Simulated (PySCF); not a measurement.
# C5H7O2P: runs on many settings, part 2 of 2

PySCF 2.14.0. Atoms count from 0. Earlier steps stand in the parts before.

### Step 6. J couplings: PBE/IGLO-II

What the job is given:

```
{"job": {"kind": "j", "xc": "PBE", "basis": "IGLO-II"}, "charge": 0, "multiplicity": 1}
C     -0.220653     2.735827     0.939206
C     -0.305131     1.659963     0.411630
P     -0.365130     0.091906    -0.421440
C     -2.090969    -0.459325    -0.208784
O      0.134572     0.114823    -1.801940
C      0.656855    -0.999311     0.718340
C      2.112124    -0.883939     0.426598
O      0.142013    -1.703309     1.541426
H     -0.166121     3.676787     1.406190
H     -2.205090    -1.411355    -0.725363
H     -2.745519     0.279017    -0.670514
H     -2.331861    -0.575041     0.843845
H      2.715899    -1.477429     1.109233
H      2.269690    -1.209323    -0.602475
H      2.394908     0.168698     0.472550
```

Level: PBE/IGLO-II indirect spin-spin coupling, non-relativistic, gas phase.

Log:

```text
coarse grid: 13568 points
cycle   1  E = -685.6281599617  dE =  1.255e+00  |g| = 1.391e+00  |ddm| = 3.400e+00
cycle   2  E = -682.4953427778  dE =  3.133e+00  |g| = 3.906e+00  |ddm| = 5.214e+00
cycle   3  E = -685.8726165840  dE = -3.377e+00  |g| = 6.841e-01  |ddm| = 4.696e+00
cycle   4  E = -685.9644394938  dE = -9.182e-02  |g| = 3.838e-01  |ddm| = 8.978e-01
cycle   5  E = -685.9762633238  dE = -1.182e-02  |g| = 2.884e-01  |ddm| = 4.352e-01
cycle   6  E = -685.9924142533  dE = -1.615e-02  |g| = 4.630e-02  |ddm| = 2.244e-01
cycle   7  E = -685.9928018388  dE = -3.876e-04  |g| = 2.068e-02  |ddm| = 4.550e-02
cycle   8  E = -685.9928646688  dE = -6.283e-05  |g| = 1.328e-02  |ddm| = 1.930e-02
cycle   9  E = -685.9929048290  dE = -4.016e-05  |g| = 2.650e-03  |ddm| = 7.948e-03
cycle  10  E = -685.9929058461  dE = -1.017e-06  |g| = 1.448e-03  |ddm| = 3.275e-03
final grid: 127992 points
cycle  11  E = -686.0101141076  dE = -4.833e-05  |g| = 2.289e-02  |ddm| = 3.560e-02
cycle  12  E = -686.0095154118  dE =  5.987e-04  |g| = 6.005e-02  |ddm| = 5.616e-02
cycle  13  E = -686.0101963637  dE = -6.810e-04  |g| = 9.084e-03  |ddm| = 4.652e-02
cycle  14  E = -686.0102121692  dE = -1.581e-05  |g| = 2.180e-03  |ddm| = 6.586e-03
cycle  15  E = -686.0102128825  dE = -7.133e-07  |g| = 1.397e-03  |ddm| = 2.087e-03
cycle  16  E = -686.0102133407  dE = -4.582e-07  |g| = 2.604e-04  |ddm| = 8.985e-04
cycle  17  E = -686.0102133535  dE = -1.279e-08  |g| = 1.091e-04  |ddm| = 2.206e-04
cycle  18  E = -686.0102133558  dE = -2.311e-09  |g| = 3.225e-05  |ddm| = 1.084e-04
cycle  19  E = -686.0102133560  dE = -2.319e-10  |g| = 6.408e-06  |ddm| = 3.554e-05
converged SCF energy = -686.0102133560

Indirect spin-spin couplings (Hz)
  i      j    bonds     total        FC       PSO       DSO        SD
  0 C    1 C    1    155.496   150.425     4.952     0.118         -
  0 C    2 P    2     12.578    11.997     0.100    -0.109     0.590
  0 C    3 C    3      1.553     1.623    -0.019    -0.051         -
  0 C    4 O    3      0.319     0.034     0.239     0.046         -
  0 C    5 C    3      1.775     1.757     0.036    -0.018         -
  0 C    6 C    4      0.493     0.469     0.049    -0.025         -
  0 C    8 H    1    232.407   233.272    -1.333     0.469         -
  0 C    9 H    4      1.303     1.347     0.324    -0.368         -
  1 C    2 P    1     59.292    63.643    -6.065     0.355     1.358
  1 C    3 C    2      9.632     9.672    -0.060     0.021         -
  1 C    4 O    2      0.039    -0.213     0.220     0.032         -
  1 C    5 C    2      9.980     9.928    -0.023     0.075         -
  1 C    6 C    3     -0.469    -0.487     0.004     0.015         -
  1 C    7 O    3     -0.633    -0.500    -0.144     0.011         -
  1 C    8 H    2     42.565    38.665     5.025    -1.125         -
  1 C    9 H    3      7.438     7.506     0.326    -0.394         -
  1 C   10 H    3      0.997     0.933    -0.087     0.151         -
  1 C   11 H    3     -0.676    -0.739    -0.079     0.142         -
  1 C   12 H    4     -0.170    -0.177     0.182    -0.176         -
  1 C   13 H    4     -0.404    -0.390     0.123    -0.137         -
  1 C   14 H    4      0.220     0.131    -0.268     0.357         -
  2 P    3 C    1     44.174    45.716    -5.090     0.283     3.266
  2 P    4 O    1    244.285   207.371    38.168    -0.112    -1.142
  2 P    5 C    1     46.852    44.747    -1.958     0.408     3.656
  2 P    6 C    2     63.655    63.830     0.158     0.060    -0.392
  2 P    7 O    2    -11.346    -6.021    -2.236     0.006    -3.096
  2 P    8 H    3      6.219     6.363     0.244    -0.494     0.106
  2 P    9 H    2    -10.880   -10.432    -0.775     0.099     0.228
  2 P   10 H    2    -11.858   -11.432    -0.697     0.080     0.191
  2 P   11 H    2     -3.773    -3.861    -0.300     0.072     0.316
  2 P   12 H    3     18.575    18.361     0.462    -0.472     0.223
  2 P   13 H    3     -2.755    -2.391    -0.320     0.204    -0.249
  2 P   14 H    3     -2.213    -2.028    -0.212     0.321    -0.294
  3 C    4 O    2      0.810     0.301     0.463     0.047         -
  3 C    5 C    2      4.900     4.933    -0.052     0.018         -
  3 C    6 C    3      0.554     0.557     0.072    -0.075         -
  3 C    7 O    3     -0.251    -0.232    -0.006    -0.013         -
  3 C    8 H    4     -0.523    -0.445     0.149    -0.227         -
  3 C    9 H    1    118.745   116.986     0.937     0.822         -
  3 C   10 H    1    119.538   117.774     0.954     0.810         -
  3 C   11 H    1    120.792   119.095     0.862     0.835         -
  3 C   12 H    4      0.710     0.765     0.246    -0.300         -
  4 O    5 C    2      0.627     0.638    -0.024     0.013         -
  4 O    6 C    3      0.026     0.030     0.002    -0.006         -
  4 O    9 H    3      0.126     0.144    -0.068     0.050         -
  4 O   10 H    3      0.046     0.053    -0.105     0.099         -
  4 O   11 H    3     -0.532    -0.876    -0.005     0.349         -
  4 O   12 H    4     -0.250    -0.226    -0.189     0.165         -
  4 O   13 H    4     -0.425    -0.391     0.159    -0.193         -
  5 C    6 C    1     33.506    35.786    -2.565     0.286         -
  5 C    7 O    1     45.918    24.992    21.018    -0.092         -
  5 C    8 H    4     -0.428    -0.417     0.141    -0.152         -
  5 C    9 H    3     -0.366    -0.354    -0.056     0.044         -
  5 C   10 H    3      4.052     4.124     0.283    -0.355         -
  5 C   11 H    3     -0.603    -0.483    -0.243     0.124         -
  5 C   12 H    2     -5.306    -4.896    -0.409    -0.001         -
  5 C   13 H    2     -5.856    -5.714    -0.332     0.190         -
  5 C   14 H    2     -4.293    -4.001    -0.469     0.177         -
  6 C    7 O    2      1.366    -1.155     2.480     0.041         -
  6 C    9 H    4     -0.167    -0.153     0.196    -0.210         -
  6 C   10 H    4      0.978     1.031     0.297    -0.350         -
  6 C   11 H    4     -0.307    -0.280     0.222    -0.249         -
  6 C   12 H    1    121.406   119.873     0.775     0.758         -
  6 C   13 H    1    114.125   112.409     0.902     0.814         -
  6 C   14 H    1    113.844   112.059     0.960     0.825         -
  7 O   10 H    4     -0.411    -0.378    -0.199     0.166         -
  7 O   11 H    4     -0.496    -0.510     0.183    -0.169         -
  7 O   12 H    3     -1.414    -2.174     0.723     0.038         -
  7 O   13 H    3     -1.192    -1.738     0.311     0.234         -
  7 O   14 H    3     -1.535    -2.306     0.515     0.255         -
  8 H    9 H    5     -0.597    -0.410     1.037    -1.224         -
  8 H   11 H    5     -0.275    -0.158     0.500    -0.617         -
  9 H   10 H    2    -12.815   -13.017     2.413    -2.211         -
  9 H   11 H    2    -12.520   -12.711     2.410    -2.219         -
  9 H   12 H    5     -0.183    -0.063     0.796    -0.916         -
  9 H   14 H    5     -0.214    -0.004     0.997    -1.207         -
 10 H   11 H    2    -12.187   -12.384     2.500    -2.303         -
 10 H   12 H    5      0.897     1.076     1.137    -1.315         -
 10 H   13 H    5     -0.178     0.043     0.974    -1.196         -
 11 H   14 H    5     -0.181    -0.006     0.751    -0.926         -
 12 H   13 H    2    -11.712   -11.763     2.517    -2.466         -
 12 H   14 H    2    -10.349   -10.413     2.541    -2.477         -
 13 H   14 H    2    -18.379   -18.528     2.078    -1.929         -
```

It took 45 s on 1 thread of Arm Neoverse V1, shared host; peak memory 0.86 GiB.

In short: J(P2,O4) 244.3 Hz, J(C0,H8) 232.4 Hz, J(C0,C1) 155.5 Hz (means over like pairs).

### Step 7. Comparing the runs: spin-spin couplings

Couplings (Hz), each a mean over the pairs like the one named, with basis size and wall time:

```tsv
run	C0–H8	P2–O4	C0–C1	C3–H9	C6–H12	C1–P2	P2–C5	functions	time
LC-wPBE/aug-cc-pVDZ	287.3	138.8	143.3	141.1	140.4	157.7	96.5	251	83 s
PBE/IGLO-II	232.4	244.3	155.5	119.7	116.5	59.3	46.9	231	45 s
```

### Step 8. Side by side: NMR shifts

Isotropic shieldings (ppm) of some atoms, chosen among heavy atoms and hydrogens apart, means over like atoms, with basis size and wall time:

```tsv
run	C0	C1	H8	H12	P2	O7	O4	functions	time
B3LYP/ANO-RCC-VDZP	97.7	106.7	28.67	29.14	373.8	-337.2	240.4	151	34 s
PW91/pcSseg-1	85.7	96.5	29.28	28.80	321.5	-374.8	217.3	178	33 s
PBE0/6-311G** in acetonitrile	88.0	107.8	29.16	29.18	333.7	-343.4	253.7	194	27 s
```

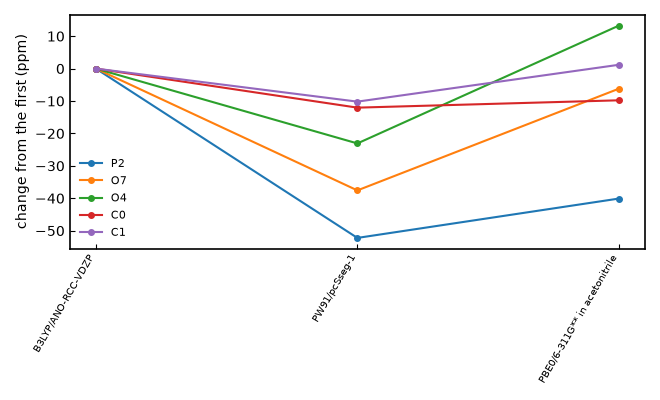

How five of the tabulated atoms move from run to run.

### Step 9. Outcome

This closing draws on all 2 parts.

```
                                                                   quantity                              value
                        largest coupling of the table (LC-wPBE/aug-cc-pVDZ)            ¹J(C,H) C0–H8, 287.3 Hz
                                ¹³C shifts against TMS (B3LYP/ANO-RCC-VDZP)  219.9, 87.9, 79.0, 28.3, 16.7 ppm
¹H shifts against TMS (B3LYP/ANO-RCC-VDZP, means over atoms taken as alike)               3.21, 2.74, 1.50 ppm
                                ³¹P shifts against PH3 (B3LYP/ANO-RCC-VDZP)                          295.5 ppm
                                ¹⁷O shifts against H2O (B3LYP/ANO-RCC-VDZP)                    668.4, 90.7 ppm
                                    range of J(C0,H8), mean over like pairs                  232.4 to 287.3 Hz
                                               range of the shielding of P2                 321.5 to 373.8 ppm
```

In words: Single values in the summary come from the first sound run of each kind (LC-wPBE/aug-cc-pVDZ; B3LYP/ANO-RCC-VDZP), which need not be the best level. Of the pairs tabulated at LC-wPBE/aug-cc-pVDZ, C0–H8 couples most strongly (287.3 Hz; Fermi contact 289.4 Hz). Couplings across rotatable bonds belong to this one conformer; where others are populated, the observed values are averages. At B3LYP/ANO-RCC-VDZP: The widest tensor belongs to O7: span 1337 ppm, with a paramagnetic part of -737 ppm. The coupling C0–H8, as a mean over pairs of its kind, runs from 232.4 Hz (PBE/IGLO-II) to 287.3 Hz (LC-wPBE/aug-cc-pVDZ). Across the 3 runs the shielding of P2 moves most, between 321.5 (PW91/pcSseg-1) and 373.8 ppm (B3LYP/ANO-RCC-VDZP). Couplings from bases without tight functions are rough.
